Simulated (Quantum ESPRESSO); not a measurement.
# Voltage at the next charge: 2H-LaCl2, 1 layer against an electrode

**Set-up.** Quantum ESPRESSO 7.5, LDA, GBRV ultrasoft; ESM with bc3, a metal electrode 7.21 Å above the top atoms; cell area 14.151 Å²; ions fixed. V is the potential energy of an electron at the electrode over the slab's Fermi level, divided by e, so that it equals the work function at zero charge; positive charge removes electrons.

| charge (e a cell) | V (V) |
| --- | --- |
| 0 | 4.323 |
| 0.0203 | 6.056 |
| 0.0406 | 7.794 |

**Question.** What is V at a charge of 0.0812 e, and what capacitance do the rows imply?

**Worked estimate.** The last two rows give dV/dq = (7.794 − 6.056)/(0.0406 − 0.0203) = 85.6 V/e, so C = 1602/(14.151 × 85.6) = 1.32 µF/cm², an effective gap of 8.854/1.32 = 6.70 Å. At constant C, V = 7.794 + 85.6 × 0.0406 = 11.27 V.

**The withheld run.** V = 11.282 V; the estimate misses by −0.01 V, 0.3 % of the step. Over the three intervals C goes 1.33, 1.32 and 1.32 µF/cm².

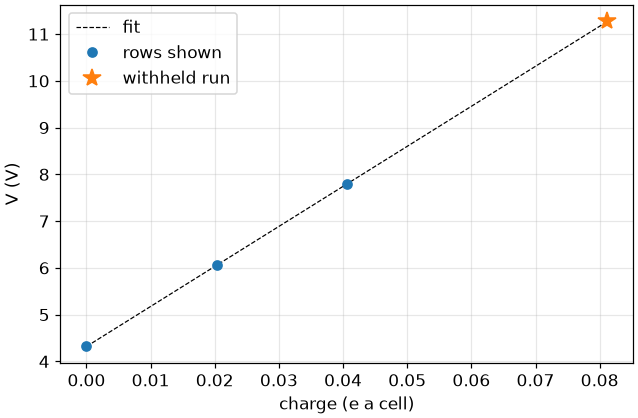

The rows shown, the fit and the withheld run.

**Limits.** Vacuum fills the gap; a dielectric or electrolyte would change C. The slab is thin.

Measured cost of this study's runs, whether or not they are used above (Quantum ESPRESSO's pw.x, SCF, LDA, LaCl2, 3 atoms, k-mesh 24×24×1, cutoff 40 Ry): 4 runs, 2.2 to 2.8 min each, on 4 MPI ranks of Intel Xeon Platinum 8488C (Sapphire Rapids), shared host.
